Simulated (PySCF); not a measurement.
Geometry relaxation of CH$_{10}$ClNP$_{2}$Si$_{3}$ (part 2 of 2)

CH$_{10}$ClNP$_{2}$Si$_{3}$; PBE0-D3(BJ)/def2-SVP geometry optimisation, gas phase (PySCF 2.14.0). 

Geometry of the input (Å):
```
N  0.1412  -2.1105  -0.3703
Si 0.2248  -0.3909  -0.1005
C  -1.4926  0.3129  0.3440
Si -2.7758  -0.0188  -0.9553
P  1.1833  0.9072  -1.7479
Si 2.6945  1.2944  -0.0930
Cl 4.6041  0.8126  -0.5840
P  1.8865  -0.1257  1.4614
H  -0.5569  -2.4241  -1.0169
H  0.9602  -2.6410  -0.3944
H  -1.7859  -0.1109  1.3158
H  -1.3746  1.3917  0.5052
H  -2.3552  0.3869  -2.2828
H  -4.0256  0.7460  -0.5956
H  -3.1264  -1.4632  -0.9454
H  1.8938  -0.1303  -2.2762
H  2.6629  2.7101  0.2992
H  1.2143  0.8655  2.1862
```

### Trajectory as extended XYZ, continued
```
18
Properties=species:S:1:pos:R:3:forces:R:3 step=9 energy=-57384.12513
N    -0.3064   -2.1813   -0.3240    0.0250  -0.0400   0.1434
Si    0.2292   -0.5577   -0.1383   -0.0253  -0.0322  -0.0676
C    -1.2167    0.5346    0.3295    0.0136   0.0443   0.0046
Si   -2.6443    0.5416   -0.8989    0.0091   0.0000  -0.0308
P     1.3168    0.4028   -1.9429   -0.0150  -0.0329   0.0292
Si    2.6421    1.0095   -0.2163    0.1160  -0.0135   0.0155
Cl    4.6717    0.8883   -0.6568   -0.0980  -0.0053   0.0258
P     1.9774   -0.5163    1.3222    0.0093   0.0246  -0.0239
H    -1.1066   -2.4354   -0.8915    0.0036   0.0198  -0.0327
H     0.3511   -2.9457   -0.2182   -0.0205   0.0161  -0.0454
H    -1.5916    0.2037    1.3135    0.0007  -0.0068  -0.0036
H    -0.8578    1.5726    0.4437    0.0035  -0.0081  -0.0008
H    -2.1967    1.1013   -2.2096   -0.0011  -0.0032   0.0048
H    -3.7866    1.3565   -0.3847   -0.0006  -0.0012   0.0028
H    -3.1311   -0.8557   -1.1291   -0.0026  -0.0001   0.0037
H     2.0816   -0.8041   -2.0824   -0.0008   0.0478  -0.0164
H     2.3779    2.4092    0.2252   -0.0174   0.0054  -0.0210
H     1.4171    0.4100    2.2544    0.0005  -0.0148   0.0124
18
Properties=species:S:1:pos:R:3:forces:R:3 step=10 energy=-57384.12960
N    -0.3373   -2.1980   -0.2981    0.0298  -0.0167   0.1222
Si    0.2258   -0.5807   -0.1364   -0.0055   0.0094  -0.0476
C    -1.1970    0.5443    0.3240    0.0034   0.0017   0.0261
Si   -2.6220    0.5683   -0.9067   -0.0034   0.0148  -0.0319
P     1.3141    0.3722   -1.9420   -0.0444  -0.0018  -0.0396
Si    2.6261    0.9999   -0.2158    0.0958   0.0170   0.0403
Cl    4.6596    0.9305   -0.6417   -0.0833  -0.0169   0.0148
P     1.9793   -0.5371    1.3166    0.0187  -0.0085  -0.0191
H    -1.1377   -2.4431   -0.8697    0.0001   0.0234  -0.0307
H     0.3217   -2.9634   -0.2135   -0.0125  -0.0105  -0.0358
H    -1.5762    0.2244    1.3102   -0.0120  -0.0024  -0.0104
H    -0.8176    1.5749    0.4354    0.0073  -0.0014  -0.0113
H    -2.1664    1.1213   -2.2173    0.0031  -0.0037   0.0047
H    -3.7552    1.3983   -0.3963   -0.0020  -0.0049   0.0037
H    -3.1254   -0.8229   -1.1381   -0.0031  -0.0014   0.0078
H     2.0931   -0.8203   -2.0993    0.0192   0.0019   0.0031
H     2.3227    2.3941    0.2184   -0.0099   0.0053  -0.0137
H     1.4197    0.3710    2.2659   -0.0012  -0.0054   0.0177
18
Properties=species:S:1:pos:R:3:forces:R:3 step=11 energy=-57384.13340
N    -0.3736   -2.2126   -0.2630   -0.0002  -0.0055   0.0745
Si    0.2223   -0.6042   -0.1327    0.0183   0.0408  -0.0164
C    -1.1750    0.5571    0.3181   -0.0015  -0.0314   0.0256
Si   -2.5950    0.6030   -0.9184   -0.0096   0.0162  -0.0152
P     1.3098    0.3317   -1.9457   -0.0446   0.0239  -0.0585
Si    2.6061    0.9876   -0.2169    0.0285   0.0329   0.0402
Cl    4.6392    0.9716   -0.6306   -0.0248  -0.0161  -0.0016
P     1.9864   -0.5670    1.3065    0.0132  -0.0191  -0.0190
H    -1.1757   -2.4397   -0.8404   -0.0070   0.0159  -0.0232
H     0.2804   -2.9845   -0.2065    0.0085  -0.0298  -0.0209
H    -1.5632    0.2518    1.3054   -0.0157   0.0022  -0.0117
H    -0.7709    1.5785    0.4238    0.0060   0.0055  -0.0114
H    -2.1271    1.1488   -2.2272    0.0047  -0.0025  -0.0001
H    -3.7181    1.4490   -0.4116   -0.0007  -0.0050   0.0011
H    -3.1182   -0.7809   -1.1507   -0.0026  -0.0007   0.0059
H     2.1070   -0.8464   -2.1056    0.0276  -0.0330   0.0165
H     2.2584    2.3745    0.2078    0.0011   0.0030  -0.0028
H     1.4343    0.3156    2.2833   -0.0012   0.0027   0.0170
18
Properties=species:S:1:pos:R:3:forces:R:3 step=12 energy=-57384.13547
N    -0.3995   -2.2196   -0.2362   -0.0210  -0.0012   0.0293
Si    0.2200   -0.6176   -0.1286    0.0233   0.0306   0.0030
C    -1.1617    0.5656    0.3143   -0.0025  -0.0317   0.0109
Si   -2.5762    0.6280   -0.9289   -0.0062   0.0080   0.0005
P     1.3073    0.3005   -1.9503   -0.0186   0.0197  -0.0368
Si    2.5927    0.9799   -0.2188   -0.0253   0.0229   0.0217
Cl    4.6235    0.9946   -0.6288    0.0207  -0.0066  -0.0105
P     1.9946   -0.5890    1.2972    0.0027  -0.0076  -0.0157
H    -1.2039   -2.4291   -0.8181   -0.0054   0.0062  -0.0088
H     0.2470   -2.9993   -0.2013    0.0155  -0.0208  -0.0117
H    -1.5594    0.2713    1.3011   -0.0105   0.0031  -0.0069
H    -0.7415    1.5810    0.4153   -0.0001   0.0058  -0.0041
H    -2.0972    1.1700   -2.2350    0.0031  -0.0015  -0.0027
H    -3.6931    1.4836   -0.4246    0.0005  -0.0011  -0.0014
H    -3.1132   -0.7504   -1.1632   -0.0015   0.0002   0.0015
H     2.1173   -0.8716   -2.0954    0.0174  -0.0296   0.0189
H     2.2178    2.3620    0.1996    0.0081   0.0007   0.0039
H     1.4528    0.2740    2.2975   -0.0001   0.0030   0.0089
18
Properties=species:S:1:pos:R:3:forces:R:3 step=13 energy=-57384.13651
N    -0.4090   -2.2207   -0.2223   -0.0212  -0.0003   0.0026
Si    0.2194   -0.6204   -0.1246    0.0132   0.0101   0.0086
C    -1.1603    0.5671    0.3135   -0.0008  -0.0154  -0.0043
Si   -2.5700    0.6355   -0.9355   -0.0003  -0.0004   0.0067
P     1.3065    0.2873   -1.9521    0.0076   0.0020  -0.0070
Si    2.5888    0.9800   -0.2203   -0.0423   0.0052   0.0016
Cl    4.6181    0.9983   -0.6344    0.0325   0.0012  -0.0107
P     1.9999   -0.5945    1.2932   -0.0046   0.0066  -0.0074
H    -1.2145   -2.4197   -0.8073   -0.0010  -0.0013   0.0032
H     0.2344   -3.0041   -0.2021    0.0104  -0.0024  -0.0074
H    -1.5647    0.2771    1.2986   -0.0026   0.0007  -0.0009
H    -0.7364    1.5814    0.4128   -0.0045   0.0034   0.0034
H    -2.0836    1.1757   -2.2396    0.0007  -0.0012  -0.0026
H    -3.6856    1.4944   -0.4342    0.0015   0.0022  -0.0024
H    -3.1121   -0.7407   -1.1713   -0.0003   0.0004  -0.0014
H     2.1223   -0.8846   -2.0786    0.0023  -0.0097   0.0123
H     2.2090    2.3615    0.1951    0.0086  -0.0008   0.0053
H     1.4651    0.2603    2.3049    0.0008  -0.0004   0.0004
18
Properties=species:S:1:pos:R:3:forces:R:3 step=14 energy=-57384.13703
N    -0.4112   -2.2199   -0.2158   -0.0085  -0.0017  -0.0047
Si    0.2192   -0.6195   -0.1213    0.0009  -0.0009   0.0055
C    -1.1633    0.5656    0.3140    0.0001   0.0014  -0.0098
Si   -2.5691    0.6354   -0.9396    0.0027  -0.0034   0.0047
P     1.3073    0.2813   -1.9520    0.0171  -0.0100   0.0082
Si    2.5888    0.9823   -0.2221   -0.0278  -0.0056  -0.0084
Cl    4.6180    0.9958   -0.6416    0.0191   0.0038  -0.0052
P     2.0022   -0.5914    1.2929   -0.0048   0.0106   0.0001
H    -1.2176   -2.4147   -0.8013    0.0004  -0.0036   0.0076
H     0.2329   -3.0034   -0.2055    0.0028   0.0070  -0.0052
H    -1.5718    0.2759    1.2974    0.0024  -0.0022   0.0017
H    -0.7412    1.5808    0.4143   -0.0050   0.0005   0.0068
H    -2.0777    1.1757   -2.2419   -0.0007  -0.0014  -0.0013
H    -3.6853    1.4952   -0.4414    0.0015   0.0030  -0.0023
H    -3.1122   -0.7400   -1.1778    0.0002   0.0002  -0.0016
H     2.1246   -0.8924   -2.0621   -0.0057   0.0047   0.0040
H     2.2131    2.3653    0.1918    0.0050  -0.0009   0.0030
H     1.4707    0.2618    2.3077    0.0004  -0.0016  -0.0031
18
Properties=species:S:1:pos:R:3:forces:R:3 step=15 energy=-57384.13727
N    -0.4115   -2.2197   -0.2110    0.0045  -0.0027  -0.0042
Si    0.2188   -0.6188   -0.1185   -0.0064  -0.0024   0.0018
C    -1.1661    0.5641    0.3145    0.0000   0.0092  -0.0084
Si   -2.5685    0.6343   -0.9428    0.0026  -0.0024   0.0004
P     1.3086    0.2759   -1.9514    0.0121  -0.0107   0.0078
Si    2.5888    0.9842   -0.2242   -0.0046  -0.0072  -0.0078
Cl    4.6185    0.9950   -0.6468    0.0016   0.0030   0.0005
P     2.0025   -0.5861    1.2943   -0.0021   0.0069   0.0041
H    -1.2192   -2.4137   -0.7950   -0.0010  -0.0022   0.0072
H     0.2350   -3.0014   -0.2085   -0.0020   0.0067  -0.0026
H    -1.5770    0.2729    1.2965    0.0032  -0.0039   0.0011
H    -0.7466    1.5800    0.4171   -0.0028  -0.0011   0.0063
H    -2.0732    1.1748   -2.2436   -0.0006  -0.0015  -0.0004
H    -3.6854    1.4951   -0.4476    0.0008   0.0020  -0.0016
H    -3.1117   -0.7405   -1.1836    0.0001  -0.0002  -0.0002
H     2.1262   -0.8988   -2.0503   -0.0058   0.0073  -0.0008
H     2.2165    2.3686    0.1877    0.0005  -0.0001   0.0000
H     1.4716    0.2679    2.3088   -0.0001  -0.0005  -0.0033
```

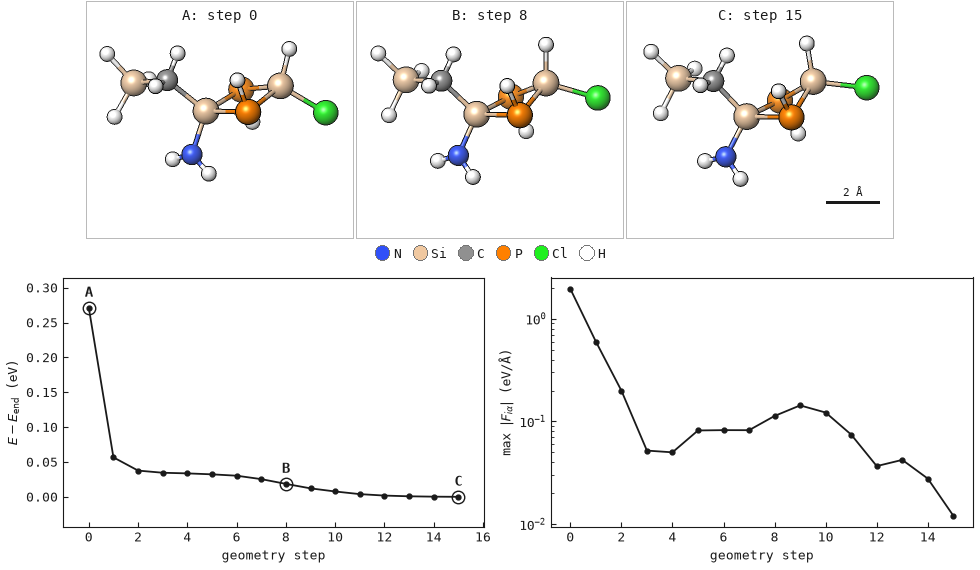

Fig. 1: Frames of the relaxation (ball-and-stick view, seen at a tilt) above the curves, on which the letters mark them (steps are counted from 0).

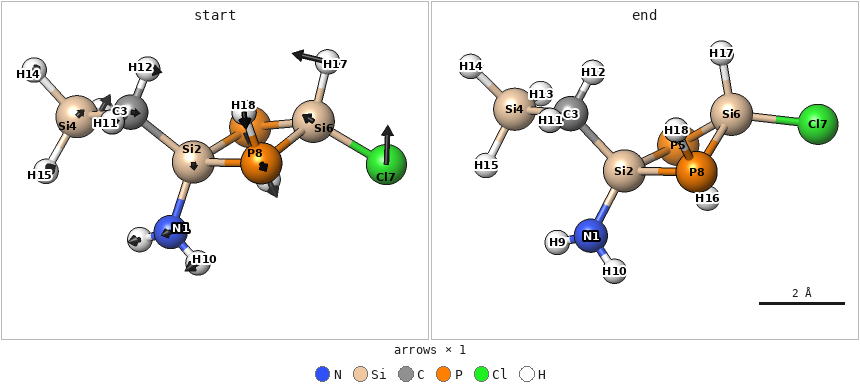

Fig. 2: Before (left) and after (right) the relaxation, at one scale (ball-and-stick view, seen at a tilt). The black arrows give the displacements, at true length. The largest move after the best rigid fit is that of Cl7, 0.96 Å. Largest moves by element: Cl 0.96 Å, H 0.89 Å, P 0.45 Å, Si 0.35 Å, N 0.28 Å, C 0.24 Å. Among the contacts that change: P5–H16 1.364 → 1.435 Å, Si6–Cl7 2.030 → 2.073 Å, Si4–H13 1.450 → 1.493 Å, N1–H10 0.976 → 1.014 Å. Among the angles that change: N1–Si2–P8 104.7° → 109.5°, Si6–P5–H16 93.7° → 89.2°, Si2–P8–H18 95.0° → 99.1°. The energy falls by 0.271 eV in 15 geometry steps. The largest force component goes from 2 to 0.012 eV/Å. (Atoms are counted from 1 in the order of the input.)

### Key numbers

```tsv
quantity	value
outcome	converged
total energy	−2108.828166 hartree
dipole moment	2.77 D
point group	C1
wall time	10 min
peak memory	0.95 GiB
```

Hardware: one thread of Arm Neoverse N1. The host was shared with other jobs.
